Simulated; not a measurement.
# Geometry relaxation of Ge$_{8}$Cl (part 1 of 3)

- system: Ge$_{8}$Cl (slab, 9 atoms in the cell)
- method: DFT PBE+D3(BJ), scalar-relativistic, plane waves, PAW, PAW set soft_1, spin-polarised

The input holds or restrains some coordinates. Forces given for the steps count only the free coordinates. Figures and captions count atoms from 1; the log counts them from 0 in places.

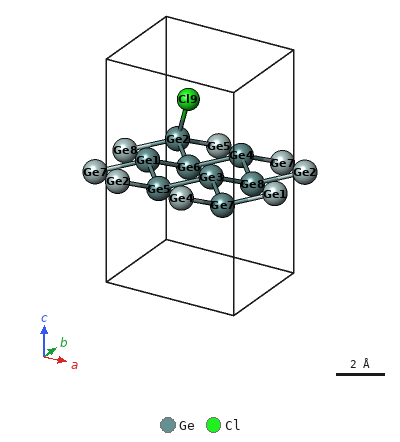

The structure as given in the input (ball-and-stick view of the cell of the calculation, with the vacuum cut short, seen slightly off an axis; neighbours outside the cell are drawn fainter; atoms are numbered from 1 in the order of the input). An atom can appear more than once, as a periodic image. Near neighbours in the periodic cell (some may lie outside the picture): Ge has 3 Ge at 2.42 Å; Ge has 1 Cl at 2.29 Å and 3 Ge at 2.42 Å; Cl has 1 Ge at 2.29 Å.

## Input file
```yaml
crystal:
  lattice:
    - [8.045379068, 0.0, 0.0]
    - [-4.022689534, 6.967502656, 0.0]
    - [0.0, 0.0, 16.1842610214]
  atoms:
    - { symbol: Ge, position: [0.1666666667, 0.3333333333, 0.2894331113] }
    - { symbol: Ge, position: [0.1666666667, 0.8333333333, 0.2894331113] }
    - { symbol: Ge, position: [0.6666666667, 0.3333333333, 0.2894331113] }
    - { symbol: Ge, position: [0.6666666667, 0.8333333333, 0.2894331113] }
    - { symbol: Ge, position: [0.3333333333, 0.1666666667, 0.2471537004] }
    - { symbol: Ge, position: [0.3333333333, 0.6666666667, 0.2471537004] }
    - { symbol: Ge, position: [0.8333333333, 0.1666666667, 0.2471537004] }
    - { symbol: Ge, position: [0.8333333333, 0.6666666667, 0.2471537004] }
    - { symbol: Cl, position: [0.2777777778, 0.7777777778, 0.4107619878], spin: 1.0 }
basis:
  ecutwfc: 420
kpoints:
  mp_grid: { grid: [6, 6, 1] }
hamiltonian:
  xc: pbe
  pseudopotentials: { kind: paw, paw: { folder: soft_1 } }
  dispersion: d3bj
scf:
  occupations: { method: gaussian, width: 0.1 }
output:
  forces: true
  eigenvalues: true
  populations: true
magnetization:
  spin_polarized: true
relax:
  adjacent_minimum: "off"
  f_tol: 0.025
  max_steps: 16
  constraints: [{ sites: [0, 1, 2, 3, 4, 5, 6, 7] }, { sites: [8], fix: xy }]
efield:
  axis: 3
  dipole_correction: true
  ramp_width: 0.04
```

Machine: 4 threads of Arm Neoverse V1, 24 GiB of memory available, shared host.

Command:
```bash
dft run input.yaml --threads 4 --pin off --max-ram 12288MiB --backend cpu --events-out ev --progress --plain --runs-dir out
```

## Log
```
Engine: dft, aarch64-unknown-linux-gnu
Pseudopotentials: kind: paw
Pseudopotential: Ge, paw, valence charge 14, recommended cutoff 420 eV (normal), [file]
Pseudopotential: Cl, paw, valence charge 7, recommended cutoff 420 eV (normal), [file]
Functional definition: PBE
  parameter kappa = 0.804
  parameter beta = 0.06672455060314922
  exchange = pbe_x(kappa = kappa, mu = beta*pi^2/3)
  correlation = pbe_c(beta = beta)
Crystal: 9 atoms, lattice volume = 907.228 Å³
Basis set: ecut = 420 eV, 17785 PW (Γ), exchange–correlation on 108×108×240 points (8 copies of the dense FFT grid, shifted against one another)
Bands: 72, of which v1, the nominal top of the filled ones, is band 60 counted from 1 (59 counted from 0)
Symmetry: 1 space group operations
k-points: 20 of 36 (time reversal used)
Non-local potential: Ge, projectors of the file, l = 0: 2, l = 1: 2, l = 2: 3, l = 3: 1
Non-local potential: Cl, projectors of the file, l = 0: 2, l = 1: 2, l = 2: 1
PAW form: soft (Blöchl's): semilocal exchange-correlation on the pseudo side does not see the compensation charge
PAW one-centre angular grid: Ge, 590 points (default); XC on 64 Gauss nodes
PAW one-centre angular grid: Cl, 110 points (default); XC on 64 Gauss nodes
Initial density: superposition of atomic densities (neutral atoms: chi_scale 0, normalization atom)
Starting moments: Σ|m| = 1 μB on 1 of 9 sites
Initial wavefunctions: pseudopotential atomic-orbital guess
Functional: x = pbe(κ = 0.804, μ = 0.2195149727645171), c = pbe(β = 0.06672455060314922)
iter 1 solved again at ethr=2.12e-3 eV; its pass at ethr=3.10e-3 eV (dr2=2.52e0 eV) is discarded
SCF iter   1: F=—  HF=-35438.122522 eV  |F-HF|=—  |Δ(HF+E_count)|=         —  Δρ=1.03e-2 (↑8.17e-3 ↓1.03e-2)  dr2=2.54e0  dr2_m=2.12e-1  M=0.104 μB ∫|m|=0.193 μB  β_m=0.30  ethr=2.12e-3  p=-0.000 e·Å  D=-1.20e-6 V/Å  ΔV_dip=0.00 eV  dr2_dipole=3.33e-2  V_vac-E_F(+/−)=5.74/5.74 eV  ⟨swp⟩=1.3  Hψ=15371  notcnv=0
efield: sawtooth ramp at fractional position 0.8090 (placed from the atoms, in the widest stretch of the axis that holds none; the zero of the levels goes with the place), width 0.0400; the density the first Hamiltonian is built on has a dipole p = -0.000 e·Å; the dipole correction subtracts the counter field D = -1.20e-6 V/Å, which shifts the + side's vacuum level by +0.00 eV against the − side's; the planar-averaged density in the ramp window peaks in size at 9.7e-7 e/Å³
preconditioner: auto → LDOS  [metal: Δε(μ)=0.010 eV  Ē_g=7.998 eV  σ=0.100 eV  W_gap=0.06  n_scr=112 (ndim 8)  ℏωp=7.5 eV  f_vac=0.679  D(μ)=2.93/eV (n_scr^D=2)]
spin=Collinear: LDOS preconditioning applied to the charge; magnetization (m = ρ↑ − ρ↓) channel mixes plain (no charge-response kernel on spin).
SCF iter   2: F=—  HF=-35437.861884 eV  |F-HF|=—  |Δ(HF+E_count)|=   2.61e-1  Δρ=7.14e-3 (↑5.70e-3 ↓7.14e-3)  dr2=1.17e0  dr2_m=1.12e-1  M=0.089 μB ∫|m|=0.159 μB  β_m=0.30  ethr=2.12e-3  p=-0.021 e·Å  D=-4.28e-3 V/Å  ΔV_dip=0.07 eV  dr2_dipole=2.65e-2  V_vac-E_F(+/−)=5.50/5.43 eV  ⟨swp⟩=2.8  Hψ=3403  notcnv=0  κ⁻¹=1.0e0(r=1)
SCF iter   3: F=—  HF=-35437.668888 eV  |F-HF|=—  |Δ(HF+E_count)|=   1.93e-1  Δρ=2.91e-3 (↑2.90e-3 ↓2.91e-3)  dr2=5.77e-2  dr2_m=5.84e-2  M=0.091 μB ∫|m|=0.145 μB  β_m=0.30  ethr=9.84e-4  p=-0.096 e·Å  D=-1.92e-2 V/Å  ΔV_dip=0.31 eV  dr2_dipole=5.35e-3  V_vac-E_F(+/−)=5.07/4.76 eV  ⟨swp⟩=4.2  Hψ=5453  notcnv=0  defer=79  κ⁻¹=4.0e-3(r=2)
SCF iter   4: F=—  HF=-35437.698974 eV  |F-HF|=—  |Δ(HF+E_count)|=   3.01e-2  Δρ=2.08e-3 (↑1.93e-3 ↓2.08e-3)  dr2=1.03e-2  dr2_m=3.19e-2  M=0.074 μB ∫|m|=0.120 μB  β_m=0.30  ethr=4.85e-5  p=-0.143 e·Å  D=-2.86e-2 V/Å  ΔV_dip=0.46 eV  dr2_dipole=3.47e-4  V_vac-E_F(+/−)=5.13/4.67 eV  ⟨swp⟩=2.0  Hψ=3928  notcnv=0  defer=154  κ⁻¹=6.1e-4(r=3)
SCF iter   5: F=—  HF=-35437.713261 eV  |F-HF|=—  |Δ(HF+E_count)|=   1.43e-2  Δρ=1.48e-3 (↑1.48e-3 ↓1.48e-3)  dr2=2.70e-3  dr2_m=1.76e-2  M=0.062 μB ∫|m|=0.100 μB  β_m=0.30  ethr=8.61e-6  p=-0.160 e·Å  D=-3.19e-2 V/Å  ΔV_dip=0.52 eV  dr2_dipole=2.24e-5  V_vac-E_F(+/−)=5.11/4.60 eV  ⟨swp⟩=2.0  Hψ=3433  notcnv=0  defer=154  κ⁻¹=3.5e-4(r=4)
SCF iter   6: F=—  HF=-35437.721073 eV  |F-HF|=—  |Δ(HF+E_count)|=   7.81e-3  Δρ=1.11e-3 (↑1.07e-3 ↓1.11e-3)  dr2=3.86e-4  dr2_m=9.80e-3  M=0.051 μB ∫|m|=0.083 μB  β_m=0.30  ethr=2.27e-6  p=-0.167 e·Å  D=-3.33e-2 V/Å  ΔV_dip=0.54 eV  dr2_dipole=1.37e-5  V_vac-E_F(+/−)=5.13/4.59 eV  ⟨swp⟩=2.0  Hψ=3500  notcnv=0  defer=154  κ⁻¹=4.2e-5(r=5)
SCF iter   7: F=—  HF=-35437.724944 eV  |F-HF|=—  |Δ(HF+E_count)|=   3.87e-3  Δρ=8.18e-4 (↑8.10e-4 ↓8.18e-4)  dr2=5.28e-5  dr2_m=5.49e-3  M=0.043 μB ∫|m|=0.069 μB  β_m=0.40  ethr=3.24e-7  p=-0.171 e·Å  D=-3.42e-2 V/Å  ΔV_dip=0.55 eV  dr2_dipole=5.11e-9  V_vac-E_F(+/−)=5.13/4.57 eV  ⟨swp⟩=2.3  Hψ=3515  notcnv=0  defer=154
Mixer restart at iter 7: flushing history
spin-set hold released at iteration 7 (site moments contracting): the magnetisation degrees of freedom join the quasi-Newton model from the next iteration; the mixer history was flushed
SCF iter   8: F=—  HF=-35437.727684 eV  |F-HF|=—  |Δ(HF+E_count)|=   2.74e-3  Δρ=5.50e-4 (↑5.43e-4 ↓5.50e-4)  dr2=2.81e-5  dr2_m=2.48e-3  M=0.034 μB ∫|m|=0.054 μB  β_m=0.61  ethr=1.31e-8  p=-0.171 e·Å  D=-3.41e-2 V/Å  ΔV_dip=0.55 eV  dr2_dipole=4.20e-8  V_vac-E_F(+/−)=5.13/4.57 eV  ⟨swp⟩=15.7  Hψ=14788  notcnv=0
density mixer auto → msr1: a metal under ldos (density of states about μ 0.49 of a free-electron gas's, 112 screened modes)
SCF iter   9: F=—  HF=-35437.729928 eV  |F-HF|=—  |Δ(HF+E_count)|=   2.24e-3  Δρ=3.90e-5 (↑3.90e-5 ↓3.73e-5)  dr2=2.02e-6  dr2_m=1.19e-5  M=0.011 μB ∫|m|=0.018 μB  β_m=0.81  ethr=1.31e-8  p=-0.171 e·Å  D=-3.42e-2 V/Å  ΔV_dip=0.55 eV  dr2_dipole=1.57e-8  V_vac-E_F(+/−)=5.13/4.57 eV  ⟨swp⟩=12.5  Hψ=13529  notcnv=0
SCF iter  10: F=—  HF=-35437.729967 eV  |F-HF|=—  |Δ(HF+E_count)|=   3.96e-5  Δρ=1.53e-5 (↑1.53e-5 ↓1.47e-5)  dr2=2.22e-6  dr2_m=1.70e-6  M=0.005 μB ∫|m|=0.009 μB  β_m=0.88  ethr=1.69e-9  p=-0.171 e·Å  D=-3.42e-2 V/Å  ΔV_dip=0.55 eV  dr2_dipole=5.66e-8  V_vac-E_F(+/−)=5.13/4.57 eV  ⟨swp⟩=7.9  Hψ=10742  notcnv=0
SCF iter  11: F=—  HF=-35437.729974 eV  |F-HF|=—  |Δ(HF+E_count)|=   6.50e-6  Δρ=7.93e-6 (↑7.93e-6 ↓7.85e-6)  dr2=1.16e-6  dr2_m=4.16e-7  M=0.003 μB ∫|m|=0.005 μB  β_m=0.82  ethr=1.69e-9  p=-0.172 e·Å  D=-3.42e-2 V/Å  ΔV_dip=0.55 eV  dr2_dipole=1.18e-9  V_vac-E_F(+/−)=5.13/4.57 eV  ⟨swp⟩=6.9  Hψ=10447  notcnv=0
SCF iter  12: F=—  HF=-35437.729975 eV  |F-HF|=—  |Δ(HF+E_count)|=   1.43e-6  Δρ=4.20e-6 (↑4.20e-6 ↓4.16e-6)  dr2=3.71e-8  dr2_m=1.42e-7  M=0.002 μB ∫|m|=0.003 μB  β_m=0.91  ethr=9.75e-10  p=-0.172 e·Å  D=-3.42e-2 V/Å  ΔV_dip=0.55 eV  dr2_dipole=4.19e-10  V_vac-E_F(+/−)=5.13/4.57 eV  ⟨swp⟩=6.4  Hψ=8120  notcnv=0
SCF iter  13: F=-35437.729976 eV  HF=-35437.729976 eV  |F-HF|=1.39e-9  |Δ(HF+E_count)|=   8.51e-7  Δρ=1.54e-6 (↑1.54e-6 ↓1.43e-6)  dr2=3.14e-8  dr2_m=1.32e-8  M=0.000 μB ∫|m|=0.001 μB  ethr=3.12e-11  p=-0.172 e·Å  D=-3.42e-2 V/Å  ΔV_dip=0.55 eV  dr2_dipole=7.23e-10  V_vac-E_F(+/−)=5.13/4.57 eV  ⟨swp⟩=4.5  Hψ=7652  notcnv=0
WARN: the starting moments were not kept: the SCF closed with an absolute magnetisation of 9.7e-4 μB, where they sum to 1 μB in size (1 site). That is at most 0.1 of that sum. Measured as dr2_m measures the in/out step, that magnetisation stands 2.6e-8 eV from none, at or under the dr2_threshold of 1.6e-5 eV: it is no larger than a step whose dr2_m would equal this threshold. The system may hold no moment; this SCF shows only that its start led to no more than that. To try another start: raise the starting moments (crystal.atoms[].spin, magnetization.per_species, magnetization.initial_magnetization, or on a non-collinear deck that types none of these the spinor_matrix: blocks that start its atoms; where the total moment is fixed, keep their sum and leave initial_magnetization as it is; typed ones take the place of any that the run laid by itself, positive ones on a crystal's lanthanoids without a Hubbard term where scf.initial_density.shell_occupations: [] is typed) or, if the notice of its spin-set hold's release reads "site moments contracting" or "site moments show no strong build", lengthen the hold (scf.mixing.spin_hold: { on: { confirm: 4 } }). Each may lead to a state that holds a moment. A second SCF, from the converged charge density, with the starting moments and any scf.initial_density.shell_occupations laid on it anew, would have followed, and was not run: the deck does not ask for one (magnetization.retry_lost_moments is false, the default). To let it run, set magnetization.retry_lost_moments: true and run the deck again, where that key's refused combinations let it; where memory then withholds it, that run's warning says so.
SCF 1 converged in 13 iterations: F = -35437.729976 eV  dr2 = 3.14e-8
  greatest PAW one-centre occupation: 0.998 electrons in one spin orbital (limit 2), on the Ge atom at site 1 (counted from 0), in its partial waves of l = 2
relax step   1: F+E_penalty+E_count = -35437.72997587 eV  Δ(F+E_penalty+E_count) = +0.000e0 eV  max|allowed force component| = 5.864e-1 eV/Å  Δτ_max = 0.0000 Å  (13 SCF iters, dr2 threshold 1.56e-5 eV, accepted)
Initial density: handed on by an earlier stage of this run
Starting moments: Σ|m| = 1 μB on 1 of 9 sites; this step starts from the density that it was given
Initial wavefunctions: those handed on with the density
iter 1 solved again at ethr=1.41e-5 eV; its pass at ethr=3.10e-3 eV (dr2=1.68e-2 eV) is discarded
SCF iter   1: F=—  HF=-35437.753033 eV  |F-HF|=—  |Δ(HF+E_count)|=         —  Δρ=6.19e-4 (↑4.89e-4 ↓6.19e-4)  dr2=1.73e-2  dr2_m=1.15e-3  M=0.003 μB ∫|m|=0.019 μB  β_m=0.30  ethr=1.41e-5  p=-0.172 e·Å  D=-3.42e-2 V/Å  ΔV_dip=0.55 eV  dr2_dipole=1.91e-3  V_vac-E_F(+/−)=5.16/4.61 eV  ⟨swp⟩=2.0  Hψ=7700  notcnv=0  defer=184
efield: sawtooth ramp at fractional position 0.8090 (handed on by an earlier solve), width 0.0400; the density the first Hamiltonian is built on has a dipole p = -0.172 e·Å; the dipole correction subtracts the counter field D = -3.42e-2 V/Å, which shifts the + side's vacuum level by +0.55 eV against the − side's; the planar-averaged density in the ramp window peaks in size at 1.1e-6 e/Å³
preconditioner: auto → LDOS  [metal: Δε(μ)=0.097 eV  Ē_g=7.714 eV  σ=0.100 eV  W_gap=0.49  n_scr=112 (ndim 8)  ℏωp=7.5 eV  f_vac=0.696  D(μ)=3.65/eV (n_scr^D=4)]
spin=Collinear: LDOS preconditioning applied to the charge; magnetization (m = ρ↑ − ρ↓) channel mixes plain (no charge-response kernel on spin).
SCF iter   2: F=—  HF=-35437.751384 eV  |F-HF|=—  |Δ(HF+E_count)|=   1.65e-3  Δρ=4.06e-4 (↑3.62e-4 ↓4.06e-4)  dr2=8.29e-3  dr2_m=6.48e-4  M=0.003 μB ∫|m|=0.015 μB  β_m=0.52  ethr=1.41e-5  p=-0.180 e·Å  D=-3.58e-2 V/Å  ΔV_dip=0.58 eV  dr2_dipole=9.70e-4  V_vac-E_F(+/−)=5.19/4.61 eV  ⟨swp⟩=1.6  Hψ=2780  notcnv=0  defer=184
density mixer auto → msr1: a metal under ldos (density of states about μ 0.50 of a free-electron gas's, 112 screened modes)
SCF iter   3: F=—  HF=-35437.750589 eV  |F-HF|=—  |Δ(HF+E_count)|=   7.95e-4  Δρ=1.36e-4 (↑1.36e-4 ↓1.15e-4)  dr2=9.81e-4  dr2_m=4.52e-5  M=0.002 μB ∫|m|=0.005 μB  β_m=0.65  ethr=6.96e-6  p=-0.194 e·Å  D=-3.88e-2 V/Å  ΔV_dip=0.63 eV  dr2_dipole=8.95e-5  V_vac-E_F(+/−)=5.23/4.60 eV  ⟨swp⟩=2.0  Hψ=3292  notcnv=0  defer=184
SCF iter   4: F=—  HF=-35437.750451 eV  |F-HF|=—  |Δ(HF+E_count)|=   1.38e-4  Δρ=3.21e-5 (↑3.21e-5 ↓2.97e-5)  dr2=6.42e-5  dr2_m=1.03e-6  M=0.001 μB ∫|m|=0.001 μB  β_m=0.74  ethr=8.24e-7  p=-0.200 e·Å  D=-3.98e-2 V/Å  ΔV_dip=0.64 eV  dr2_dipole=9.64e-6  V_vac-E_F(+/−)=5.24/4.59 eV  ⟨swp⟩=2.0  Hψ=3485  notcnv=0  defer=184
iter 5 did not close the SCF: its close was put off for a magnetic moment that had not settled (scf_convergence_deferred on its scf_iter line)
SCF iter   5: F=-35437.750445 eV  HF=-35437.750449 eV  |F-HF|=4.16e-6  |Δ(HF+E_count)|=   1.06e-6  Δρ=1.33e-5 (↑1.15e-5 ↓1.33e-5)  dr2=7.74e-6  dr2_m=3.14e-7  M=0.000 μB ∫|m|=0.001 μB  β_m=0.72  ethr=1.81e-8  p=-0.202 e·Å  D=-4.02e-2 V/Å  ΔV_dip=0.65 eV  dr2_dipole=6.37e-8  V_vac-E_F(+/−)=5.24/4.59 eV  ⟨swp⟩=13.1  Hψ=12566  notcnv=0
iter 6 did not close the SCF: its close was put off for a magnetic moment that had not settled (scf_convergence_deferred on its scf_iter line)
SCF iter   6: F=-35437.750449 eV  HF=-35437.750449 eV  |F-HF|=7.78e-7  |Δ(HF+E_count)|=   4.05e-8  Δρ=4.78e-6 (↑4.39e-6 ↓4.78e-6)  dr2=1.48e-6  dr2_m=6.71e-8  M=0.000 μB ∫|m|=0.000 μB  β_m=0.69  ethr=6.50e-9  p=-0.202 e·Å  D=-4.02e-2 V/Å  ΔV_dip=0.65 eV  dr2_dipole=3.08e-8  V_vac-E_F(+/−)=5.24/4.59 eV  ⟨swp⟩=5.8  Hψ=10114  notcnv=0
SCF iter   7: F=-35437.750450 eV  HF=-35437.750450 eV  |F-HF|=9.16e-9  |Δ(HF+E_count)|=   1.31e-7  Δρ=1.90e-6 (↑1.90e-6 ↓1.49e-6)  dr2=1.98e-7  dr2_m=7.74e-9  M=0.000 μB ∫|m|=0.000 μB  ethr=1.24e-9  p=-0.202 e·Å  D=-4.02e-2 V/Å  ΔV_dip=0.65 eV  dr2_dipole=8.18e-9  V_vac-E_F(+/−)=5.24/4.59 eV  ⟨swp⟩=4.0  Hψ=8408  notcnv=0
the starting moments were not kept: the SCF closed with an absolute magnetisation of 2.8e-4 μB, where they sum to 1 μB in size (1 site). That is at most 0.1 of that sum. Measured as dr2_m measures the in/out step, that magnetisation stands 2.6e-9 eV from none, at or under the dr2_threshold of 2.1e-5 eV: it is no larger than a step whose dr2_m would equal this threshold.
SCF 2 converged in 7 iterations: F = -35437.750450 eV  dr2 = 1.98e-7
relax step   2: F+E_penalty+E_count = -35437.75044962 eV  Δ(F+E_penalty+E_count) = -2.047e-2 eV  max|allowed force component| = 1.916e-1 eV/Å  Δτ_max = 0.0534 Å  (7 SCF iters, dr2 threshold 2.15e-5 eV, accepted)
```

Run time: the PBE+D3(BJ) relaxation behind this (9 atoms in its input) took 5.8 min (wall time) on 4 threads of Arm Neoverse V1. The machine was shared, so the time is rough. The program was a development build.
